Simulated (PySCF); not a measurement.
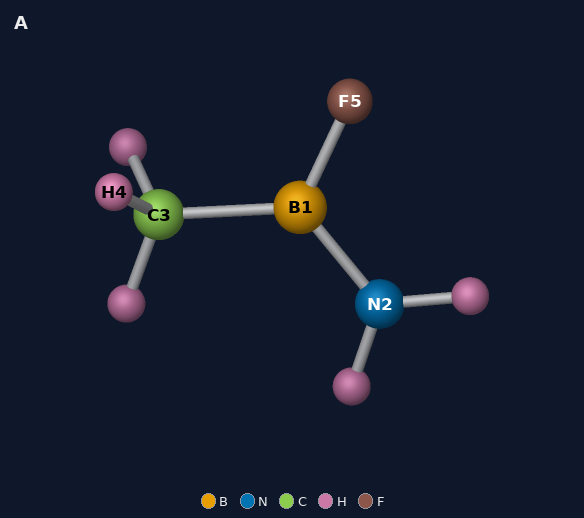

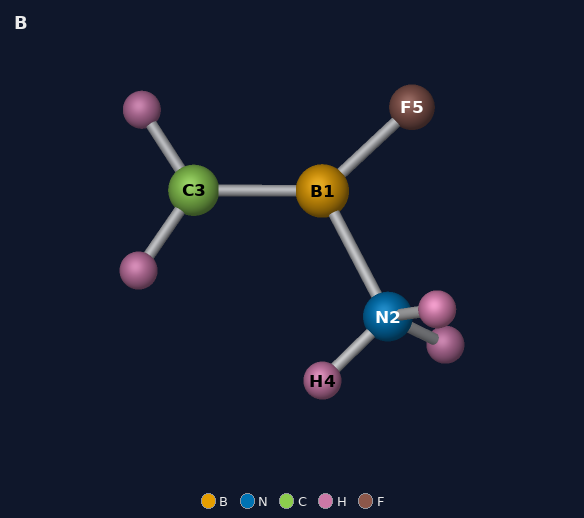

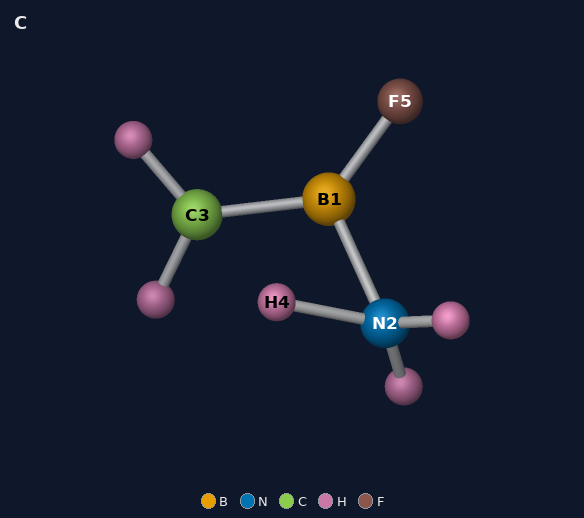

Three stationary points along one reaction path, in mixed order. Sticks follow a distance rule, so a partial bond may show as a full stick or not at all. The species is neutral and a spin singlet. Geometries: PBE0-D4/def2-TZVP; all other levels are single points on them, and energies count from the start as drawn. Program: PySCF 2.14.0. In CBS estimates cores are frozen, and CCSD(T) − MP2 is taken in the smaller basis.

Question: Which panel shows the transition state?

Answer: C.

Question: Which bonds form and which break from A to B?

Answer: Formed: N2–H4; broken: C3–H4. At the saddle point N2···H4 is 1.29 Å, C3···H4 is 1.56 Å.

Give the electronic barrier and the reaction energy from A to B in eV (no zero-point energy) with CCSD(T)/CBS (MP2 limit from def2-TZVPP and def2-QZVPP plus CCSD(T) − MP2); PBE-D4/def2-TZVPP; B3LYP-D4/6-31G; RHF-CCSD(T) (frozen core)/def2-SVP.

```tsv
level	barrier	reaction energy
CCSD(T)/CBS (MP2 limit from def2-TZVPP and def2-QZVPP plus CCSD(T) − MP2)	3.551	+2.352
PBE-D4/def2-TZVPP	3.203	+2.283
B3LYP-D4/6-31G	3.718	+2.567
RHF-CCSD(T) (frozen core)/def2-SVP	3.660	+2.473
```

Wall times with 9 atoms in the input, where recorded: B3LYP-D4/6-31G (3 runs), 4 to 5.5 s each; PBE-D4/def2-TZVPP (3 runs), 12 to 13 s each; CCSD(T)/def2-SVP (3 runs), 14 to 15 s each. They ran on 4 threads of virtual AMD Turin. The times give a sense of scale, and aren't a controlled comparison. The hosts were shared with other jobs.
